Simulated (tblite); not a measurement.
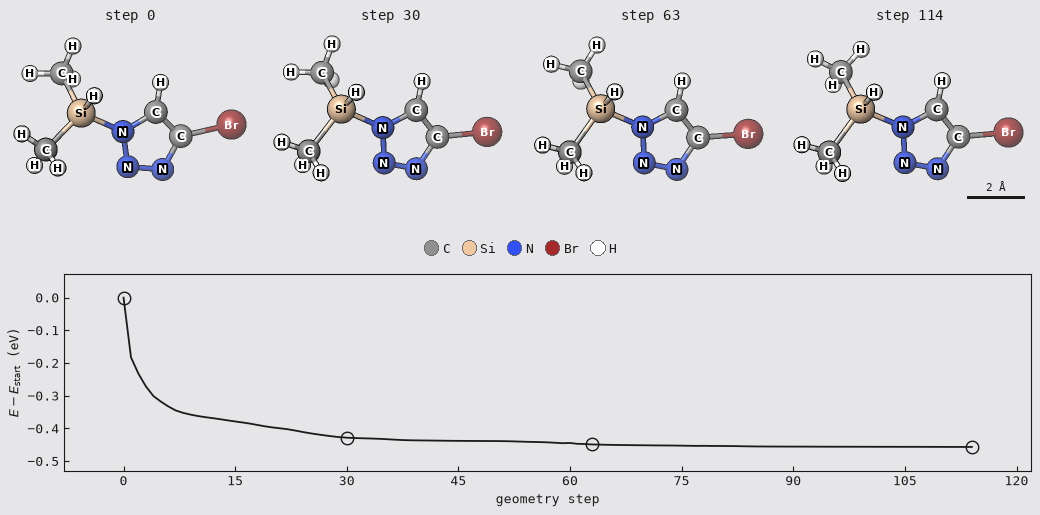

Frames of a relaxation of C4H8BrN3Si, marked on the history of the run. A ball-and-stick model, seen at a tilt.

Theory: GFN2-xTB geometry optimisation, gas phase in tblite. 

### What happens along the run?

An H atom moves most after the best rigid fit: 0.71 Å. By element the largest moves are H 0.71 Å, Br 0.30 Å, N 0.26 Å, Si 0.20 Å, C 0.19 Å. Some distances before and after: N–N 1.322 → 1.272 Å, C–Si 1.841 → 1.887 Å, H–Si 1.506 → 1.469 Å, C–Si 1.864 → 1.898 Å. Among the angles between lasting bonds that change: C–Si–N 114.4° → 104.7°, C–Si–H 105.8° → 114.9°, H–C–H 113.8° → 107.2°. Among other motions, torsion angles change about C–Si by about 45°. After 114 geometry steps the energy has fallen by 0.456 eV. From step 0 to 30: Br and H atoms move most (0.32 Å), energy −0.428 eV. From step 30 to 63: an H atom moves most (0.38 Å), energy −0.021 eV. From step 63 to 114: an H atom moves most (0.31 Å), energy −0.008 eV.
